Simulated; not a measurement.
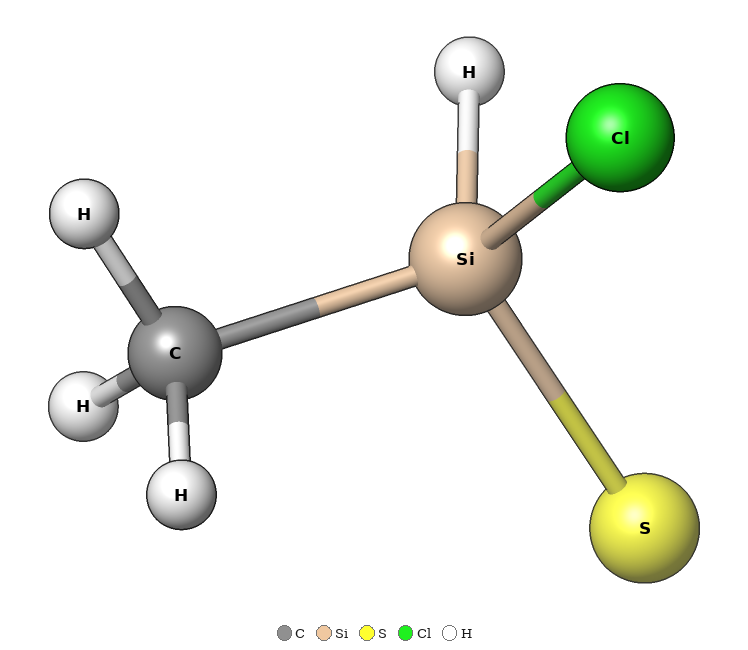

The picture shows the input geometry.

The calculation was set up as follows.

```yaml
crystal:
  periodic: [false, false, false]
  atoms:
    - {symbol: C, position_ang: [-0.162273, 1.003634, -0.149729]}
    - {symbol: Si, position_ang: [0.068243, -0.811344, 0.179403]}
    - {symbol: S, position_ang: [2.014713, -1.164071, 0.922109]}
    - {symbol: Cl, position_ang: [-0.334139, -1.843151, -1.558218]}
    - {symbol: H, position_ang: [-1.167060, 1.175127, -0.542713]}
    - {symbol: H, position_ang: [-0.033360, 1.575078, 0.771305]}
    - {symbol: H, position_ang: [0.560797, 1.354618, -0.888366]}
    - {symbol: H, position_ang: [-0.854723, -1.347091, 1.210410]}
basis:
  gaussian: {orbitals: "6-31G*"}
magnetization: {spin_polarized: true, initial_magnetization: 1}
hamiltonian: {xc: {name: r2SCAN}, dispersion: d4}
md: {timestep: 2 fs, n_steps: 30, ensemble: nve, temperature: 500, initial_velocities: maxwell_boltzmann, seed: 699}
```

It was started with:

```sh
dft run in.yaml --threads 4 --pin off --events-out ev --progress --plain --max-ram 10444MiB
```

Result (its end):

```
mean field -32334.66803305 eV, -1188.2771329892 hartree, gradient 3.0e-8 eV, S^2 0.754253; 4 other end points of the search recorded, 0 dependent functions left out
the calculation of the forces begins
reference -32334.66804268 eV, -1188.2771333432 hartree; 29, 28 occupied and 51, 52 virtual orbitals, 986 factors
md step    30: t =    60.00 fs  T =   216.3 K  F+E_penalty+E_count = -32334.71781303 eV  E_kin = 0.167792 eV  conserved = -32334.55002063 eV  (139 SCF iters, 3 dispersion substeps)
Total energy: -32334.71782266 eV, -1188.2789627238 hartree
Atom 0 at    -0.226174     1.035241    -0.137554 Å, force     0.134712     0.520201    -0.061378 eV/Å
Atom 1 at     0.023902    -0.722026     0.204493 Å, force     0.326543    -1.807723     0.293201 eV/Å
Atom 2 at     2.012693    -1.232185     0.876615 Å, force    -0.380868     0.309723    -0.102369 eV/Å
Atom 3 at    -0.265387    -1.867942    -1.542535 Å, force    -0.049174     0.343583     0.345306 eV/Å
Atom 4 at    -1.299539     1.227141    -0.164936 Å, force    -0.184468    -0.035221    -0.746016 eV/Å
Atom 5 at     0.102609     1.689390     0.658056 Å, force     0.609909     0.225949     0.341062 eV/Å
Atom 6 at     0.338577     1.218791    -1.056946 Å, force    -0.421049     0.599809    -0.128788 eV/Å
Atom 7 at    -0.992802    -1.204559     1.165754 Å, force    -0.035605    -0.156321     0.058981 eV/Å
Dipole moment:    -0.222048     0.534845     0.173480 e Å
```

The calculation finished and met its thresholds.

Time and hardware: the calculation behind this (8 atoms in its input) took 2.1 min of wall time on 4 threads of Intel Xeon 6975P-C. The host was shared with other jobs. The program was a development build.
